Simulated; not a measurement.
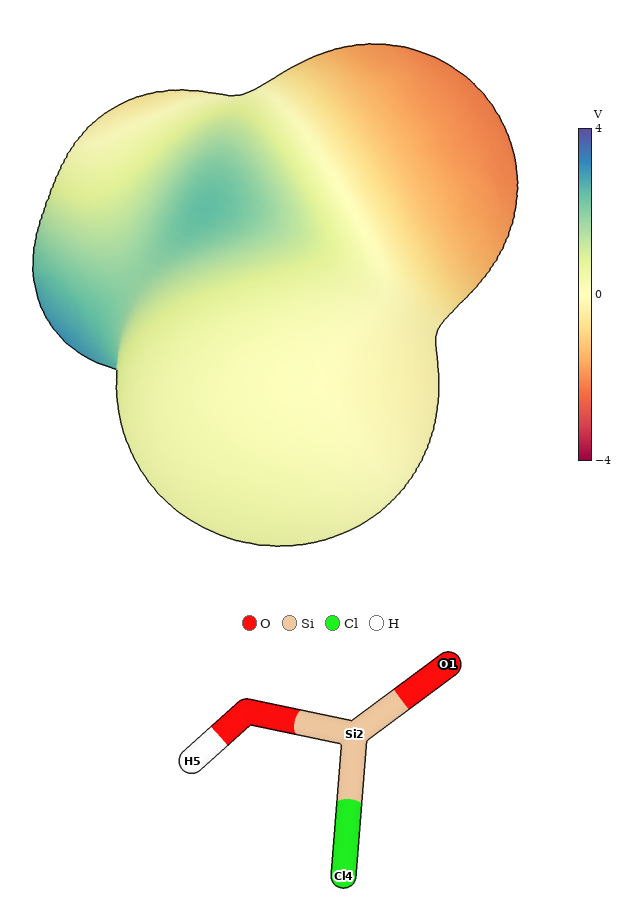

The picture shows: ClHO$_{2}$Si (SMILES O=[Si](O)Cl). The electrostatic potential painted on the density surface at 0.001 e/bohr³, seen at a tilt; red is negative and blue positive. The bare structure is drawn below in the same view.

These are results of RKS BHLYP/def2-SVP, not measurements.

Input file:

```
crystal:
  periodic: [false, false, false]
  atoms:
    - { symbol: O, position_ang: [-0.77494, -1.68199, 0.75126] }
    - { symbol: Si, position_ang: [-0.32784, -0.39346, 0.12627] }
    - { symbol: O, position_ang: [1.14547, 0.21941, 0.24998] }
    - { symbol: Cl, position_ang: [-1.46789, 0.81347, -0.97714] }
    - { symbol: H, position_ang: [1.4252, 1.04257, -0.15038] }
basis:
  gaussian: { orbitals: def2-SVP }
hamiltonian:
  xc: { name: BHLYP }
relax:
  f_tol: 0.02
  max_steps: 40
scf:
  lower_state_search: "off"
output:
  orbitals: {}
```

Command:

```sh
dft run input.yaml --threads 1 --pin off --max-ram 2048MiB --backend cpu --events-out ev --progress --plain --runs-dir out
```

The fields are those of the relaxed geometry.

**Which sites attract a positive test charge, and which a negative one?**

A positive charge is drawn to the negative regions and a negative charge to the positive ones. The most negative region (about −2.1 V) lies over O1, the most positive (about +3.0 V) over H5. O1 is a likely acceptor of a hydrogen bond.

The BHLYP/def2-SVP relaxation behind this (5 atoms in its input) took 5.9 s on one thread of Intel Xeon 6975P-C (Granite Rapids), with a peak memory of 0.15 GiB. The host was shared, and the program was a development build.
